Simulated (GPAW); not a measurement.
# SnS (puckered monolayer (GeS type)): G0W0 with GPAW, start to end, part 2 of 2

How does a plane-wave GW calculation on SnS (puckered monolayer (GeS type)) run from the first input to the gap?

GPAW 26.7.0; LDA and many-body steps on it, plane waves. Known limits of the many-body steps: not at the basis limit; no spin-orbit coupling.

So far. Step 3 (Ground state): The gap is indirect, with the least direct gap 0.06 eV higher. Step 4 (Empty states on the mesh, 6×6×1 mesh, 358 bands): On this mesh the gap is 1.228 eV. The earlier step found 1.167 eV, so this mesh misses an edge.

## (5) Screening and self-energy, 6×6×1 mesh, 161 bands, screening to 48 eV

Now the one-shot GW correction: screening in the RPA, then the self-energy of the levels asked for.

This step: G0W0 on LDA, plane waves, PAW.

Input file run.py:

```python
import json
import numpy as np
from gpaw.mpi import world
from gpaw.response.g0w0 import G0W0

gw = G0W0('full.gpw',
    filename='gw',
    kpts=[0],
    bands=(18, 22),
    ecut=48,
    nbands=161,
    truncation='2D',
    integrate_gamma='sphere',
    q0_correction=True,
    frequencies={'type': 'nonlinear', 'domega0': 0.15, 'omega2': 15.0},
    eta=0.1,
    nblocksmax=True)
gw.calculate()
res = {mode: {k: v for k, v in r.items() if k != 'sigma_eskwn'}
       for mode, r in gw.all_results.items()}

if world.rank == 0:
    with open('result.json', 'w') as f:
        json.dump(res, f, default=lambda x: x.tolist())
```

Launch:

```sh
$ mpirun -n 4 gpaw python run.py
```

Numbers of over 12 decimals in the logs are rounded to 6 here.

What it wrote:

```text
Using integrator: PointIntegrator
NonLinearFrequencyDescriptor(from 0.000 to 64.950 eV, 156 points)
Nonperiodic BCs:  [False False  True]
Using integrator: PointIntegrator
NonLinearFrequencyDescriptor(from 0.000 to 64.950 eV, 156 points)
Nonperiodic BCs:  [False False  True]
Applying analytical 2D correction to W:
    Evaluating Gamma point contribution to W on a 19x19x1 grid
  ___  _ _ _
 |   || | | |
 | | || | | |
 |__ ||_____|
 |___|

BZ k-points: Symmetries present (total): 2

  [... matrices ...]
36 k-points: 6 x 6 x 1 Monkhorst-Pack grid + [1/12,1/12,0.000000]
16 k-points in the irreducible part of the Brillouin zone
       k-points in crystal coordinates                weights
   0:     0.00000000    0.00000000    0.00000000          1/36
   1:     0.00000000    0.16666667    0.00000000          2/36
   2:     0.00000000    0.33333333    0.00000000          2/36
   3:     0.00000000    0.50000000    0.00000000          1/36
   4:     0.16666667    0.00000000    0.00000000          2/36
   5:     0.16666667    0.16666667    0.00000000          4/36
   6:     0.16666667    0.33333333    0.00000000          4/36
   7:     0.16666667    0.50000000    0.00000000          2/36
   8:     0.33333333    0.00000000    0.00000000          2/36
   9:     0.33333333    0.16666667    0.00000000          4/36
          ...
  15:     0.50000000    0.50000000    0.00000000          1/36

Distributing spins, k-points and bands (1 x 1 x 4) over 1 process
Number of blocks: 4

Quasi particle states:
k-points (IBZ indices): [0]
Band range: (18, 22)
  [... matrices ...]
Computational parameters:
Plane wave cut-off: 48 eV
Number of bands: 161
Coulomb cutoff: 2D
Broadening: 0.1 eV

fxc modes: GW
Kernel: RPA
Using full-frequency real axis integration
Summing all q:

Calculating screened Coulomb potential
2D Coulomb truncation
NonLinearFrequencyDescriptor(from 0.000 to 64.950 eV, 156 points)
Removing empty qpoint cache files...

Calculating chi0 body with:
    Ground state adapter containing:
    Number of spins: 1
    Number of kpoints: 36
    Number of irreducible kpoints: 16
    Number of completely occupied states: 20
    Number of partially occupied states: 20
    Occupied states memory: 8.544921875 M / cpu

    Linear response parametrization:
    q_c: [1.3877787807814457e-17, 1.3877787807814457e-17, 0.0]
    Number of frequency points: 156
    Planewave cutoff: 48.0
    Number of bands: 161
    Number of planewaves: 155
    Broadening (eta): 0.1
    comm.size: 4
    kncomm.size: 1
    blockcomm.size: 4

    Memory estimate of potentially large arrays:
        chi0_wGG: 14.297104 M / cpu
Integrating chi0 body.

Symmetries of q_c:
    Direct symmetries (Uq -> q): 2
    Indirect symmetries (TUq -> q): 2
In total 4 allowed symmetries.

  [... matrices ...]
16 groups of equivalent kpoints. 55.555556% reduction.

Integral kind: spectral function
Integrating chi0 head and wings.

Symmetries of q_c:
    Direct symmetries (Uq -> q): 2
    Indirect symmetries (TUq -> q): 2
In total 4 allowed symmetries.

  [... matrices ...]
16 groups of equivalent kpoints. 55.555556% reduction.

Integral kind: spectral function wings

Calculating chi0 body with:
    Ground state adapter containing:
    Number of spins: 1
    Number of kpoints: 36
    Number of irreducible kpoints: 16
    Number of completely occupied states: 20
    Number of partially occupied states: 20
[... the further q-points ...]

Results:
f:      Occupation numbers
eps:     KS-eigenvalues [eV]
vxc:     KS vxc [eV]
exx:     Exact exchange [eV]
sigma:   Self-energies [eV]
dsigma:  Self-energy derivatives
Z:       Renormalization factors
qp:      QP-energies [eV]

k-point 0 (0): (0.000, 0.000, 0.000)                GW
band       f     eps     vxc     exx   sigma  dsigma       Z      qp
                                                                   GW
  18   1.000  -2.031 -14.799 -17.404   2.462  -0.433   0.698  -2.131
  19   1.000  -0.074 -15.468 -17.142   1.631  -0.376   0.727  -0.105
  20   0.000   1.155  -9.543  -5.788  -2.726  -0.321   0.757   1.934
  21   0.000   3.475 -10.316  -5.781  -3.545  -0.333   0.750   4.218
```

The job ended after 2.5 min (4 MPI ranks of Arm Neoverse V1, shared host; peak memory 1.9 GiB).

Numbers from this step:

```
G0W0 gap on the points computed              : 2.039 eV
least direct G0W0 gap on the computed points : 2.039 eV
Z at the valence top                         : 0.7267
Z at the conduction bottom                   : 0.7571
starting gap on the mesh                     : 1.228 eV
k of the valence top                         : 0, 0, 0
k of the conduction bottom                   : 0, 0, 0
```

The gap on the mesh goes from 1.23 eV to 2.04 eV, a correction of +0.81 eV. The start differs from the 1.17 eV found before because the two sample other k points.

Limits: finite bands, cutoff and mesh; no spin-orbit coupling. v1 is the top filled band, c1 the lowest empty one. The levels before and after the correction (eV, zero at the valence-band top of each column):

```tsv
	conduction bottom	valence top
Kohn-Sham	1.23	0.00
G0W0	2.04	0.00
```

```tsv
	level	energy (eV)
Kohn-Sham	Γ v2	-1.958
Kohn-Sham	Γ v1	0.000
Kohn-Sham	Γ c1	1.228
Kohn-Sham	Γ c2	3.549
G0W0	Γ v2	-2.026
G0W0	Γ v1	0.000
G0W0	Γ c1	2.039
G0W0	Γ c2	4.323
```

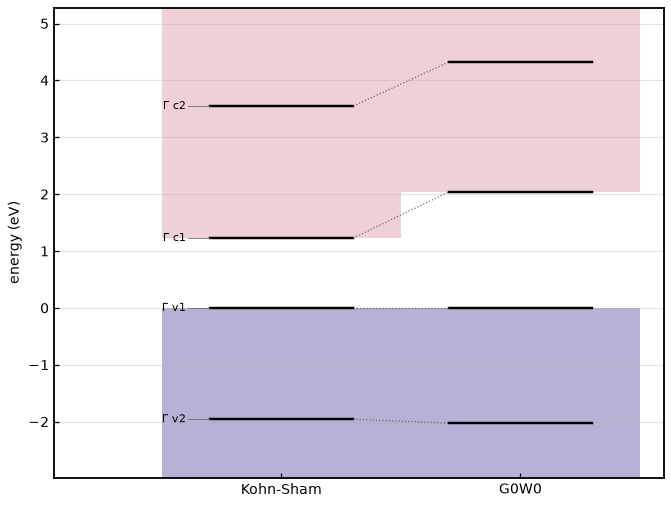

Levels before and after the correction. Shaded: valence and conduction bands.

## (6) Where the time went

Times are wall times on 4 MPI ranks of Arm Neoverse V1, shared host, good to a factor of about two.

```tsv
step	time	share	memory (GiB)
relaxation	5.5 min	37 %	1.3
ground state	17 s	2 %	0.82
empty states on the mesh	6.8 min	45 %	8.0
screening and self-energy	2.5 min	17 %	1.9
```

## (7) Summary of results

```
LDA gap                              : 1.17 eV, indirect
G0W0 gap on the mesh                 : 2.04 eV
G0W0 gap over the zone (rigid shift) : 1.98 eV
GW settings                          : 6×6×1 mesh, 161 bands, screening to 48 eV, full frequency, Hilbert transform
known limits                         : not at the basis limit; no spin-orbit coupling
```

What this shows: G0W0 moves the gap on the mesh from 1.23 eV to 2.04 eV (+0.81 eV), with Z of 0.73 and 0.76 at the edges. The mesh misses the band edges by 0.06 eV in all; a rigid shift gives 1.98 eV for the zone. Only 1 of the mesh's irreducible points was corrected, so a valley elsewhere could overtake. Against experiment, by G0W0@LDA: the direct gap of 2.04 eV lies +0.09 eV from the measured 1.95 eV (exciton, on SiO2, 2024). An exciton line or allowed optical edge lies below the quasiparticle gap by the binding energy; a forbidden edge can push the onset above it. The computed sheet is free-standing; a substrate or cover screens it further and lowers both gap and binding, while the exciton line moves little. The calculation has static nuclei and no excitons; a measured gap holds zero-point and thermal motion, which mostly lowers it. Bands and cutoff are finite, so the gap is not at the basis limit. The miss can reach some tenths of an eV and take either sign; the mesh is an error of its own. These stock PAW sets were not made for GW. In the G0W0 run levels were corrected at 1 k point alone, so a gap called «on the mesh» is the least over those, and an edge elsewhere would be missed. A denser mesh or path gives a starting gap of 1.17 eV: the GW mesh misses a band edge, so its gaps are not the fundamental one. The many-body steps are scalar-relativistic: spin-orbit coupling is not in them.

[Paths, hosts, dates, memory and timing lines, banners, echoed tables and standing remarks are left out of the program output.]

[Logs are printed without paths, hosts, clocks, repeated set-up lines and the standing remarks that a program may print on its own settings, such as how far it seeks lower states.]

[Runs of the session that timed out or met a known fault of the program may be left out.]

[Hosts, paths, dates, database ids (printed as entryN), source tags and the programs' standing remarks are cut or masked in the printed files.]
